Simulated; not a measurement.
# Al2Pd: from a guess to a relaxed structure, part 2 of 4

The task: take a trial cell of Al2Pd to zero force and stress.

DFT PBE, scalar-relativistic, plane waves, PAW.

## (3) Coarse relaxation

input.yaml

```yaml
crystal:
  lattice:
    - [5.4723284, 0.0, 0.0]
    - [-2.7361642, 4.73917541, 0.0]
    - [0.0, 0.0, 3.96282661]
  atoms:
    - { symbol: Al, position: [0.5, 0.0, 0.0] }
    - { symbol: Al, position: [0.0, 0.5, 0.0] }
    - { symbol: Al, position: [0.5, 0.5, 0.0] }
    - { symbol: Al, position: [0.0, 0.0, 0.0] }
    - { symbol: Pd, position: [0.33333333, 0.66666667, 0.0] }
    - { symbol: Pd, position: [0.66666667, 0.33333333, 0.0] }
basis:
  ecutwfc: 420
kpoints:
  mp_grid: { grid: [6, 6, 4] }
hamiltonian:
  xc: pbe
scf:
  occupations: { method: gaussian, width: 0.1 }
  lower_state_search: "off"
output:
  forces: true
  stress: true
  eigenvalues: true
relax:
  adjacent_minimum: "off"
  f_tol: 0.04
  max_steps: 70
  cell: { stress_tol: 0.4 }
```

The run is started by

```bash
> dft run input.yaml --threads 1 --pin off --max-ram 2560MiB --backend cpu --events-out ev --progress --plain --runs-dir out
```

The log of the run:

```text
Warning: RAYON_NUM_THREADS=1 ignored (pool sized by the plan → 1); use --threads N
Engine: dft, x86_64-unknown-linux-gnu
Pseudopotentials: kind: paw
Pseudopotential: Al, paw, valence charge 3, recommended cutoff 420 eV (normal), Al.paw
Pseudopotential: Pd, paw, valence charge 18, recommended cutoff 420 eV (normal), Pd.paw
Functional definition: PBE
  parameter kappa = 0.804
  parameter beta = 0.06672455060314922
  exchange = pbe_x(kappa = kappa, mu = beta*pi^2/3)
  correlation = pbe_c(beta = beta)
Crystal: 6 atoms, lattice volume = 102.773 Å³
Basis set: ecut = 420 eV, 1999 PW (Γ), exchange–correlation on 80×80×54 points (8 copies of the dense FFT grid, shifted against one another)
Bands: 30, of which v1, the nominal top of the filled ones, is band 24 counted from 1 (23 counted from 0)
Symmetry: 24 space group operations
Space group: P6/mmm (ITA 191), of the structure as read, at distance tolerance 4.7e-5 Å
k-points: 21 of 144
Non-local potential: Al, projectors of the file, l = 0: 2, l = 1: 2, l = 2: 1
Non-local potential: Pd, projectors of the file, l = 0: 2, l = 1: 2, l = 2: 2, l = 3: 1
PAW form: soft (Blöchl's): semilocal exchange-correlation on the pseudo side does not see the compensation charge
PAW one-centre angular grid: Al, 110 points (default); XC on 64 Gauss nodes
PAW one-centre angular grid: Pd, 590 points (default); XC on 64 Gauss nodes
Initial density: superposition of atomic densities (neutral atoms: chi_scale 0, normalization atom), corrected by the library's trained network
Initial wavefunctions: pseudopotential atomic-orbital guess
Functional: x = pbe(κ = 0.804, μ = 0.2195149727645171), c = pbe(β = 0.06672455060314922)
SCF iter   1: F=—  HF=-16041.434925 eV  |F-HF|=—  |Δ(HF+E_count)|=         —  Δρ=1.61e-2  dr2=1.39e-1  ethr=1.77e-3  ⟨swp⟩=8.4  Hψ=3525  notcnv=0
preconditioner: auto → Kerker (q_TF=auto, 2.403 Å⁻¹)  [metal: Δε(μ)=0.045 eV  Ē_g=9.794 eV  σ=0.100 eV  W_gap=0.24  n_scr=26 (ndim 8)  ℏωp=20.7 eV  f_vac=0.000  D(μ)=3.24/eV (n_scr^D=26)]
SCF iter   2: F=—  HF=-16041.464534 eV  |F-HF|=—  |Δ(HF+E_count)|=   2.96e-2  Δρ=8.26e-3  dr2=4.10e-2  ethr=2.89e-4  ⟨swp⟩=2.8  Hψ=1323  notcnv=0  defer=14
SCF iter   3: F=—  HF=-16041.484454 eV  |F-HF|=—  |Δ(HF+E_count)|=   1.99e-2  Δρ=2.44e-3  dr2=8.29e-3  ethr=8.55e-5  ⟨swp⟩=2.0  Hψ=780  notcnv=0  defer=14
SCF iter   4: F=—  HF=-16041.487231 eV  |F-HF|=—  |Δ(HF+E_count)|=   2.78e-3  Δρ=8.93e-4  dr2=1.71e-3  ethr=1.73e-5  ⟨swp⟩=2.7  Hψ=1032  notcnv=0  defer=14
SCF iter   5: F=—  HF=-16041.487498 eV  |F-HF|=—  |Δ(HF+E_count)|=   2.67e-4  Δρ=1.99e-4  dr2=5.18e-5  ethr=3.56e-6  ⟨swp⟩=2.0  Hψ=857  notcnv=0  defer=14
SCF iter   6: F=—  HF=-16041.487898 eV  |F-HF|=—  |Δ(HF+E_count)|=   4.01e-4  Δρ=6.40e-5  dr2=5.07e-6  ethr=1.08e-7  ⟨swp⟩=2.0  Hψ=900  notcnv=0  defer=14
SCF iter   7: F=—  HF=-16041.487902 eV  |F-HF|=—  |Δ(HF+E_count)|=   3.37e-6  Δρ=1.50e-5  dr2=3.13e-7  ethr=1.06e-8  ⟨swp⟩=2.0  Hψ=819  notcnv=0  defer=14
SCF iter   8: F=-16041.487902 eV  HF=-16041.487902 eV  |F-HF|=7.46e-10  |Δ(HF+E_count)|=   2.10e-7  Δρ=4.34e-6  dr2=2.85e-8  ethr=2.08e-10  ⟨swp⟩=9.0  Hψ=2753  notcnv=0
SCF 1 converged in 8 iterations: F = -16041.487902 eV  dr2 = 2.85e-8
relax step   1: F+E_penalty+E_count = -16041.48790179 eV  Δ(F+E_penalty+E_count) = +0.000e0 eV  max|allowed force component| = 1.064e-16 eV/Å  Δτ_max = 0.0000 Å  P = +182.505 GPa  Ω = 102.773 Å³  (8 SCF iters, dr2 threshold 1.00e-7 eV, accepted)
Crystal: 6 atoms, lattice volume = 112.951 Å³
Basis set: ecut = 420 eV, 2233 PW (Γ), exchange–correlation on 80×80×54 points (8 copies of the dense FFT grid, shifted against one another)
Initial density: handed on by an earlier stage of this run
Initial wavefunctions: those handed on with the density
iter 1 solved again at ethr=7.00e-4 eV; its pass at ethr=3.10e-3 eV (dr2=3.36e-1 eV) is discarded
SCF iter   1: F=—  HF=-16056.404369 eV  |F-HF|=—  |Δ(HF+E_count)|=         —  Δρ=1.99e-2  dr2=3.28e-1  ethr=7.00e-4  ⟨swp⟩=1.0  Hψ=3704  notcnv=0
preconditioner: auto → Kerker (q_TF=auto, 2.366 Å⁻¹)  [metal: Δε(μ)=0.064 eV  Ē_g=8.794 eV  σ=0.100 eV  W_gap=0.34  n_scr=26 (ndim 8)  ℏωp=19.8 eV  f_vac=0.000  D(μ)=3.64/eV (n_scr^D=26)]
SCF iter   2: F=—  HF=-16056.285789 eV  |F-HF|=—  |Δ(HF+E_count)|=   1.19e-1  Δρ=6.83e-3  dr2=4.31e-2  ethr=6.84e-4  ⟨swp⟩=2.0  Hψ=1087  notcnv=0
SCF iter   3: F=—  HF=-16056.262879 eV  |F-HF|=—  |Δ(HF+E_count)|=   2.29e-2  Δρ=2.64e-3  dr2=8.27e-3  ethr=8.98e-5  ⟨swp⟩=1.0  Hψ=743  notcnv=0
SCF iter   4: F=—  HF=-16056.259747 eV  |F-HF|=—  |Δ(HF+E_count)|=   3.13e-3  Δρ=6.21e-4  dr2=5.53e-4  ethr=1.72e-5  ⟨swp⟩=2.6  Hψ=912  notcnv=0
SCF iter   5: F=—  HF=-16056.259922 eV  |F-HF|=—  |Δ(HF+E_count)|=   1.75e-4  Δρ=1.18e-4  dr2=2.44e-5  ethr=1.15e-6  ⟨swp⟩=2.0  Hψ=892  notcnv=0
SCF iter   6: F=—  HF=-16056.259928 eV  |F-HF|=—  |Δ(HF+E_count)|=   5.78e-6  Δρ=3.48e-5  dr2=2.43e-6  ethr=5.08e-8  ⟨swp⟩=2.1  Hψ=831  notcnv=0
SCF iter   7: F=-16056.259928 eV  HF=-16056.259928 eV  |F-HF|=3.33e-8  |Δ(HF+E_count)|=   2.01e-7  Δρ=7.42e-6  dr2=9.77e-8  ethr=1.25e-9  ⟨swp⟩=8.0  Hψ=2907  notcnv=0
the search or the solves at the SCF's close seem to have found levels that the self-consistency loop had missed (the run counts 1). By its estimate they hold under 1e-12 electrons; where the run keeps them, the occupations were computed again with them
SCF 2 converged in 7 iterations: F = -16056.259928 eV  dr2 = 9.77e-8
relax step   2: F+E_penalty+E_count = -16056.25992816 eV  Δ(F+E_penalty+E_count) = -1.477e1 eV  max|allowed force component| = 1.519e-16 eV/Å  Δτ_max = 0.0000 Å  P = +126.671 GPa  Ω = 112.951 Å³  energy of the carried Pulay correction = -1.043e-2 eV  (7 SCF iters, dr2 threshold 6.00e-7 eV, accepted)
Crystal: 6 atoms, lattice volume = 123.425 Å³
Basis set: ecut = 420 eV, 2407 PW (Γ), exchange–correlation on 80×80×54 points (8 copies of the dense FFT grid, shifted against one another)
iter 1 solved again at ethr=4.03e-4 eV; its pass at ethr=3.10e-3 eV (dr2=1.93e-1 eV) is discarded
SCF iter   1: F=—  HF=-16067.283450 eV  |F-HF|=—  |Δ(HF+E_count)|=         —  Δρ=1.43e-2  dr2=1.91e-1  ethr=4.03e-4  ⟨swp⟩=1.0  Hψ=3858  notcnv=0
preconditioner: auto → Kerker (q_TF=auto, 2.331 Å⁻¹)  [metal: Δε(μ)=0.066 eV  Ē_g=8.082 eV  σ=0.100 eV  W_gap=0.35  n_scr=26 (ndim 8)  ℏωp=18.9 eV  f_vac=0.000  D(μ)=2.87/eV (n_scr^D=20)]
SCF iter   2: F=—  HF=-16067.217584 eV  |F-HF|=—  |Δ(HF+E_count)|=   6.59e-2  Δρ=4.97e-3  dr2=3.54e-2  ethr=3.98e-4  ⟨swp⟩=2.0  Hψ=1073  notcnv=0
SCF iter   3: F=—  HF=-16067.201564 eV  |F-HF|=—  |Δ(HF+E_count)|=   1.60e-2  Δρ=2.08e-3  dr2=7.94e-3  ethr=7.38e-5  ⟨swp⟩=1.3  Hψ=640  notcnv=0
SCF iter   4: F=—  HF=-16067.198883 eV  |F-HF|=—  |Δ(HF+E_count)|=   2.68e-3  Δρ=4.80e-4  dr2=6.00e-4  ethr=1.65e-5  ⟨swp⟩=2.6  Hψ=919  notcnv=0
SCF iter   5: F=—  HF=-16067.198747 eV  |F-HF|=—  |Δ(HF+E_count)|=   1.36e-4  Δρ=1.09e-4  dr2=3.10e-5  ethr=1.25e-6  ⟨swp⟩=2.1  Hψ=831  notcnv=0
SCF iter   6: F=—  HF=-16067.199050 eV  |F-HF|=—  |Δ(HF+E_count)|=   3.04e-4  Δρ=3.37e-5  dr2=1.91e-6  ethr=6.45e-8  ⟨swp⟩=2.0  Hψ=963  notcnv=0
SCF iter   7: F=-16067.199050 eV  HF=-16067.199050 eV  |F-HF|=2.49e-8  |Δ(HF+E_count)|=   1.51e-7  Δρ=6.70e-6  dr2=1.09e-7  ethr=1.25e-9  ⟨swp⟩=6.5  Hψ=2831  notcnv=0
SCF 3 converged in 7 iterations: F = -16067.199050 eV  dr2 = 1.09e-7
relax step   3: F+E_penalty+E_count = -16067.19905022 eV  Δ(F+E_penalty+E_count) = -1.094e1 eV  max|allowed force component| = 4.626e-18 eV/Å  Δτ_max = 0.0000 Å  P = +87.955 GPa  Ω = 123.425 Å³  energy of the carried Pulay correction = -2.030e-2 eV  (7 SCF iters, dr2 threshold 6.00e-7 eV, accepted)
[... from here on, the SCF cycles and remarks between the steps are left out ...]
relax step   4: F+E_penalty+E_count = -16075.27987237 eV  Δ(F+E_penalty+E_count) = -8.081e0 eV  max|allowed force component| = 2.544e-17 eV/Å  Δτ_max = 0.0000 Å  P = +60.634 GPa  Ω = 132.410 Å³  energy of the carried Pulay correction = -2.851e-2 eV  (7 SCF iters, dr2 threshold 6.00e-7 eV, accepted)
relax step   5: F+E_penalty+E_count = -16080.85128246 eV  Δ(F+E_penalty+E_count) = -5.571e0 eV  max|allowed force component| = 9.098e-17 eV/Å  Δτ_max = 0.0000 Å  P = +39.387 GPa  Ω = 143.016 Å³  energy of the carried Pulay correction = -3.720e-2 eV  (6 SCF iters, dr2 threshold 6.00e-7 eV, accepted)
relax step   6: F+E_penalty+E_count = -16084.56457475 eV  Δ(F+E_penalty+E_count) = -3.713e0 eV  max|allowed force component| = 1.187e-16 eV/Å  Δτ_max = 0.0000 Å  P = +22.763 GPa  Ω = 153.142 Å³  energy of the carried Pulay correction = -4.505e-2 eV  (6 SCF iters, dr2 threshold 6.00e-7 eV, accepted)
relax step   7: F+E_penalty+E_count = -16086.92873002 eV  Δ(F+E_penalty+E_count) = -2.364e0 eV  max|allowed force component| = 7.401e-17 eV/Å  Δτ_max = 0.0000 Å  P = +8.616 GPa  Ω = 159.555 Å³  energy of the carried Pulay correction = -5.044e-2 eV  (7 SCF iters, dr2 threshold 6.00e-7 eV, accepted)
relax step   8: F+E_penalty+E_count = -16087.96447471 eV  Δ(F+E_penalty+E_count) = -1.036e0 eV  max|allowed force component| = 7.556e-17 eV/Å  Δτ_max = 0.0000 Å  P = +1.592 GPa  Ω = 157.460 Å³  energy of the carried Pulay correction = -5.025e-2 eV  (7 SCF iters, dr2 threshold 6.00e-7 eV, accepted)
relax step   9: F+E_penalty+E_count = -16088.63872687 eV  Δ(F+E_penalty+E_count) = -6.743e-1 eV  max|allowed force component| = 2.737e-17 eV/Å  Δτ_max = 0.0000 Å  P = -0.903 GPa  Ω = 151.434 Å³  energy of the carried Pulay correction = -4.719e-2 eV  (7 SCF iters, dr2 threshold 6.00e-7 eV, accepted)
relax step  10: F+E_penalty+E_count = -16089.11056740 eV  Δ(F+E_penalty+E_count) = -4.718e-1 eV  max|allowed force component| = 1.773e-17 eV/Å  Δτ_max = 0.0000 Å  P = -1.528 GPa  Ω = 144.059 Å³  energy of the carried Pulay correction = -4.286e-2 eV  (7 SCF iters, dr2 threshold 6.00e-7 eV, accepted)
relax step  11: F+E_penalty+E_count = -16089.44395463 eV  Δ(F+E_penalty+E_count) = -3.334e-1 eV  max|allowed force component| = 5.397e-17 eV/Å  Δτ_max = 0.0000 Å  P = -1.607 GPa  Ω = 135.764 Å³  energy of the carried Pulay correction = -3.746e-2 eV  (7 SCF iters, dr2 threshold 6.00e-7 eV, accepted)
relax step  12: F+E_penalty+E_count = -16089.40280075 eV  Δ(F+E_penalty+E_count) = +4.115e-2 eV  max|allowed force component| = 2.043e-17 eV/Å  Δτ_max = 0.0000 Å  P = +1.984 GPa  Ω = 126.972 Å³  energy of the carried Pulay correction = -3.117e-2 eV  (7 SCF iters, dr2 threshold 6.00e-7 eV, rejected (line search))
relax step  13: F+E_penalty+E_count = -16089.49655343 eV  Δ(F+E_penalty+E_count) = -5.260e-2 eV  max|allowed force component| = 3.778e-17 eV/Å  Δτ_max = 0.0000 Å  P = +0.193 GPa  Ω = 131.647 Å³  energy of the carried Pulay correction = -3.458e-2 eV  (9 SCF iters, accepted)
relax step  14: F+E_penalty+E_count = -16089.49847616 eV  Δ(F+E_penalty+E_count) = -1.923e-3 eV  max|allowed force component| = 9.406e-17 eV/Å  Δτ_max = 0.0000 Å  P = -0.066 GPa  Ω = 132.348 Å³  energy of the carried Pulay correction = -3.507e-2 eV  (5 SCF iters, dr2 threshold 6.00e-7 eV, accepted)
relax step  15: F+E_penalty+E_count = -16091.66406895 eV  Δ(F+E_penalty+E_count) = -2.166e0 eV  max|allowed force component| = 8.172e-17 eV/Å  Δτ_max = 0.0000 Å  P = +15.507 GPa  Ω = 132.348 Å³  stress off target by 2.28e1 GPa  SCF on the basis re-selected at this cell (its energy is not comparable with the rows above)  (8 SCF iters)
relax step  16: F+E_penalty+E_count = -16092.51231774 eV  Δ(F+E_penalty+E_count) = -8.482e-1 eV  max|allowed force component| = 1.465e-17 eV/Å  Δτ_max = 0.0000 Å  P = +9.467 GPa  Ω = 139.767 Å³  energy of the carried Pulay correction = -2.643e-3 eV  (6 SCF iters, dr2 threshold 6.00e-7 eV, accepted)
relax step  17: F+E_penalty+E_count = -16093.11564452 eV  Δ(F+E_penalty+E_count) = -6.033e-1 eV  max|allowed force component| = 7.401e-17 eV/Å  Δτ_max = 0.0000 Å  P = +3.481 GPa  Ω = 150.042 Å³  energy of the carried Pulay correction = -8.638e-3 eV  (7 SCF iters, dr2 threshold 6.00e-7 eV, accepted)
relax step  18: F+E_penalty+E_count = -16093.27337869 eV  Δ(F+E_penalty+E_count) = -1.577e-1 eV  max|allowed force component| = 5.782e-18 eV/Å  Δτ_max = 0.0000 Å  P = -0.503 GPa  Ω = 159.103 Å³  energy of the carried Pulay correction = -1.383e-2 eV  (7 SCF iters, dr2 threshold 6.00e-7 eV, accepted)
relax step  19: F+E_penalty+E_count = -16093.27856911 eV  Δ(F+E_penalty+E_count) = -5.190e-3 eV  max|allowed force component| = 1.388e-17 eV/Å  Δτ_max = 0.0000 Å  P = -0.033 GPa  Ω = 157.206 Å³  energy of the carried Pulay correction = -1.273e-2 eV  (6 SCF iters, dr2 threshold 6.00e-7 eV, accepted)
Basis set: ecut = 420 eV, 3099 PW (Γ), exchange–correlation on 120×120×40 points (8 copies of the dense FFT grid, shifted against one another)
iter 1 solved again at ethr=1.62e-7 eV; its pass at ethr=3.10e-3 eV (dr2=7.80e-5 eV) is discarded
SCF iter   1: F=—  HF=-16093.299417 eV  |F-HF|=—  |Δ(HF+E_count)|=         —  Δρ=4.30e-4  dr2=3.75e-5  ethr=1.62e-7  ⟨swp⟩=3.1  Hψ=4417  notcnv=0
preconditioner: auto → Kerker (q_TF=auto, 2.239 Å⁻¹)  [metal: Δε(μ)=0.021 eV  Ē_g=5.350 eV  σ=0.100 eV  W_gap=0.12  n_scr=18 (ndim 8)  ℏωp=16.8 eV  f_vac=0.000  D(μ)=7.17/eV (n_scr^D=62)]
SCF iter   2: F=—  HF=-16093.300379 eV  |F-HF|=—  |Δ(HF+E_count)|=   9.61e-4  Δρ=2.18e-4  dr2=1.85e-5  ethr=7.82e-8  ⟨swp⟩=2.0  Hψ=1008  notcnv=0
SCF iter   3: F=—  HF=-16093.300633 eV  |F-HF|=—  |Δ(HF+E_count)|=   2.55e-4  Δρ=8.71e-5  dr2=1.53e-6  ethr=3.86e-8  ⟨swp⟩=2.0  Hψ=934  notcnv=0
SCF iter   4: F=—  HF=-16093.300671 eV  |F-HF|=—  |Δ(HF+E_count)|=   3.78e-5  Δρ=6.94e-6  dr2=4.09e-8  ethr=3.19e-9  ⟨swp⟩=2.0  Hψ=1082  notcnv=0
SCF iter   5: F=—  HF=-16093.300671 eV  |F-HF|=—  |Δ(HF+E_count)|=   7.47e-8  Δρ=1.05e-6  dr2=4.92e-9  ethr=8.52e-11  ⟨swp⟩=2.0  Hψ=956  notcnv=0
SCF iter   6: F=-16093.300671 eV  HF=-16093.300671 eV  |F-HF|=6.04e-10  |Δ(HF+E_count)|=  9.31e-10  Δρ=6.90e-7  dr2=1.31e-9  ethr=8.00e-12  ⟨swp⟩=4.7  Hψ=2216  notcnv=0
SCF 20 converged in 6 iterations: F = -16093.300671 eV  dr2 = 1.31e-9
relax step  20: F+E_penalty+E_count = -16093.30067096 eV  Δ(F+E_penalty+E_count) = -2.210e-2 eV  max|allowed force component| = 1.388e-17 eV/Å  Δτ_max = 0.0000 Å  P = +0.151 GPa  Ω = 157.206 Å³  stress off target by 1.74e-1 GPa  SCF on the basis re-selected at this cell (its energy is not comparable with the rows above)  (6 SCF iters)
basis re-selected at this cell: Δ(F+E_penalty+E_count) = -2.210e-2 eV, ΔP = +0.184 GPa vs the last step (what re-selecting the basis moved, of the pressure what is left beyond the Pulay correction that the steps carried, after the strain that the cell walked since its last selection, with what the two solves' SCF thresholds leave and, on support functions, any second-order correction that the steps lacked; it is no measure of the basis error at this ecutwfc). The dense FFT grid was sized anew with the basis: this SCF ran on 60×60×20 points, the steps before it on 50×50×20, so part of this shift can come from that change (see relax.cell in the input reference). This SCF's stress stands 1.74e-1 GPa from its target on what of the cell is left free (relax.cell.stress_tol is 4.00e-1 GPa) and its largest allowed force component is 1.39e-17 eV/Å (relax.f_tol is 4.00e-2 eV/Å): within both
SCF converged after 6 iterations
Free energy (F): -16093.300671 eV
Harris-Foulkes:  -16093.300671 eV  (|F-HF|=6.04e-10)
Internal energy: -16093.264816 eV  (E = F + TS)
E sigma→0 (E₀):  -16093.282743 eV
Entropy (-TS):   -0.035855 eV (-5.976 meV/atom)
Fermi energy:    5.636101 eV
--- Per-component energies (eV) ---
  E_band       = -789.137256
  E_kinetic    = 1109.246809
  E_local      = -8678.960575  (includes V_loc(G=0)·N_el)
  E_nonlocal   = 476.799677
  E_hartree    = 3754.477633
  E_xc         = -489.508766
  E_vxc        = -529.651483  (∫ρ·V_xc dr)
  E_paw        = -9370.383554  (= ΣΔE_a)
  E_vpaw       = -675.531163  (= ΣTr[D̂ρ^β])
  E_aug_tail   = 0.000392  (compensation charges beyond the density's cutoff)
  E_ewald      = -2894.936431
  E_smearing   = -0.035855  (= −TS)
  E_closure    = -0.000000  (closes the sum)
  Σ components = -16093.300671   (vs F -16093.300671, Δ=0.00e0)
--- Forces (eV/Å), atoms counted from 1 ---
  atom   1  Al     0.00000000    -0.00000000     0.00000000
  atom   2  Al     0.00000000     0.00000000     0.00000000
  atom   3  Al     0.00000000     0.00000000     0.00000000
  atom   4  Al     0.00000000     0.00000000     0.00000000
  atom   5  Pd     0.00000000    -0.00000000     0.00000000
  atom   6  Pd     0.00000000     0.00000000    -0.00000000
  max |Σ_I F_I| component: 2.31e-18 eV/Å
--- Stress (GPa, compression-positive) ---
        0.174306       0.000000       0.000000
        0.000000       0.174306      -0.000000
        0.000000      -0.000000       0.103910
  P = ⅓ Tr σ = 0.1508 GPa (1.508 kbar)
--- Band table (eV; the first three rows and the last of 21) ---
  k-point 0: bands = ["-79.3027", "-79.3025", "-45.1202", "-45.1202", "-45.1187", "-45.1187", "-44.7976", "-44.7976", "-2.0962", "-0.6311", "-0.6311", "0.2846", "1.0380", "1.1598", "1.3779", "1.3779", "1.4354", "2.5732", "2.5732", "3.4898", "3.4898", "3.5012", "3.5012", "3.5951", "3.5951", "6.9409", "6.9409", "7.4095", "8.9675", "9.8060"]
  k-point 1: bands = ["-79.2945", "-79.2943", "-45.1109", "-45.1109", "-45.1094", "-45.1094", "-44.8974", "-44.8974", "-0.9558", "0.1333", "0.1333", "1.4640", "1.6719", "1.6719", "1.9117", "2.1829", "2.1829", "2.3045", "2.3045", "2.3494", "2.8798", "3.7182", "3.7182", "4.9838", "4.9838", "8.2804", "8.2804", "8.4911", "8.8727", "9.7323"]
  k-point 2: bands = ["-79.2862", "-79.2861", "-45.1016", "-45.1016", "-45.1001", "-45.1001", "-44.9961", "-44.9961", "1.1153", "1.1458", "1.1458", "1.5952", "1.5952", "1.6216", "1.6216", "1.9790", "1.9790", "2.4646", "3.1470", "4.7761", "4.8484", "5.5254", "5.5254", "6.0588", "6.0588", "6.5213", "6.9978", "7.3264", "7.3264", "8.3241"]
  k-point 20: bands = ["-79.2862", "-79.2862", "-45.1016", "-45.1008", "-45.1008", "-45.1001", "-44.9961", "-44.9961", "1.1206", "1.3263", "1.3263", "1.3972", "1.3972", "1.5560", "1.6461", "2.0556", "2.1391", "2.1391", "4.2273", "4.2273", "4.2638", "4.6383", "5.7797", "5.7797", "5.9253", "6.0914", "8.3065", "8.3065", "9.5525", "9.5906"]
--- Relaxed structure (18 steps of the walk, 17 accepted, 2 SCFs on fresh bases) ---
  F+E_penalty+E_count = -16093.30067096 eV   max|allowed force component| = 1.388e-17 eV/Å   (the final SCF, on the basis selected at the relaxed cell)
  cell:  # Å, volume = 157.2063 Å³
    - [8.099274403945032, 3.243775773519729e-33, -1.8058604654803444e-17]
    - [-4.049637201972516, 7.014177386037464, 9.029302327401723e-18]
    - [-1.3077270560465768e-17, 1.3034935140794373e-33, 2.767241948471459]
  atoms:
    - { symbol: Al, position: [0.5, 2.7386122293434807e-35, 0.0] }
    - { symbol: Al, position: [2.6341958578852633e-36, 0.5, 0.0] }
    - { symbol: Al, position: [0.5, 0.5, 1.925929944387236e-34] }
    - { symbol: Al, position: [4.451227852991455e-34, 8.15707930378007e-35, -2.7191108627735972e-39] }
    - { symbol: Pd, position: [0.3333333333333333, 0.6666666666666666, -8.343574948262074e-37] }
    - { symbol: Pd, position: [0.6666666666666666, 0.3333333333333333, 0.0] }
```

Run time: 38 s. Hardware: 1 thread of AMD EPYC 9R45 (Zen 5), shared host; peak memory 0.46 GiB.

Step by step:

```csv
step,energy from step 1 (eV/cell),largest force component (eV/Å),pressure (GPa),volume (Å³)
1,0.0000,0.0000,182.50,102.77
2,-14.7720,0.0000,126.67,112.95
3,-25.7111,0.0000,87.95,123.43
4,-33.7920,0.0000,60.63,132.41
5,-39.3634,0.0000,39.39,143.02
6,-43.0767,0.0000,22.76,153.14
7,-45.4408,0.0000,8.62,159.56
8,-46.4766,0.0000,1.59,157.46
9,-47.1508,0.0000,-0.90,151.43
10,-47.6227,0.0000,-1.53,144.06
11,-47.9561,0.0000,-1.61,135.76
12,-47.9149,0.0000,1.98,126.97
13,-48.0087,0.0000,0.19,131.65
14,-48.0106,0.0000,-0.07,132.35
15,-50.1762,0.0000,15.51,132.35
16,-51.0244,0.0000,9.47,139.77
17,-51.6277,0.0000,3.48,150.04
18,-51.7855,0.0000,-0.50,159.10
19,-51.7907,0.0000,-0.03,157.21
20,-51.8128,0.0000,0.15,157.21
```

Step 1 is the start. Steps 15, 20 each repeat the geometry before them on a plane-wave basis chosen anew, so the energy can jump there without any move. Step 12 was tried and not accepted.

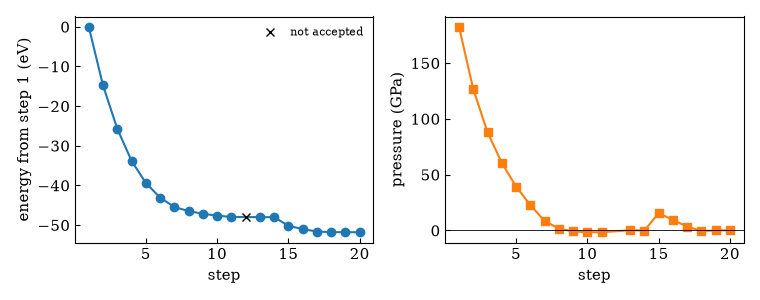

Energy and pressure along the relaxation.

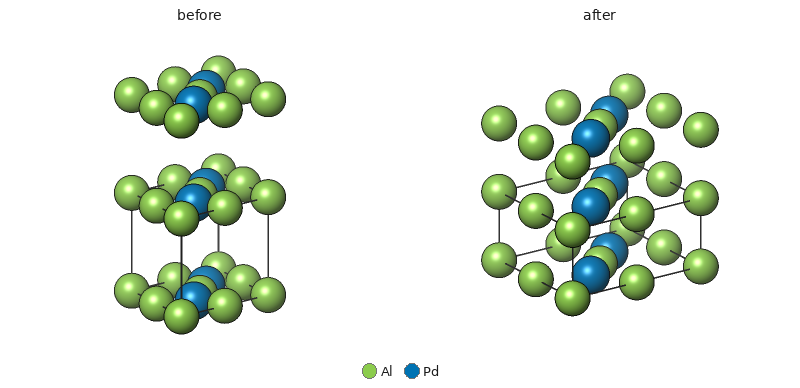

Before and after, at one scale.

|  | before | after | change |
| --- | --- | --- | --- |
| a (Å) | 5.472 | 8.099 | +48.0 % |
| b (Å) | 5.472 | 8.099 | +48.0 % |
| c (Å) | 3.963 | 2.767 | -30.2 % |
| volume (Å³/atom) | 17.13 | 26.20 | +53.0 % |
| shortest distance (Å) | 1.580 | 2.338 | +48.0 % |
| space group (0.01 Å) | P6/mmm | P6/mmm | same |

The run keeps the 24 symmetry operations of the start, so it could not have lowered the symmetry.

(Part 2 of 4 ends here.)
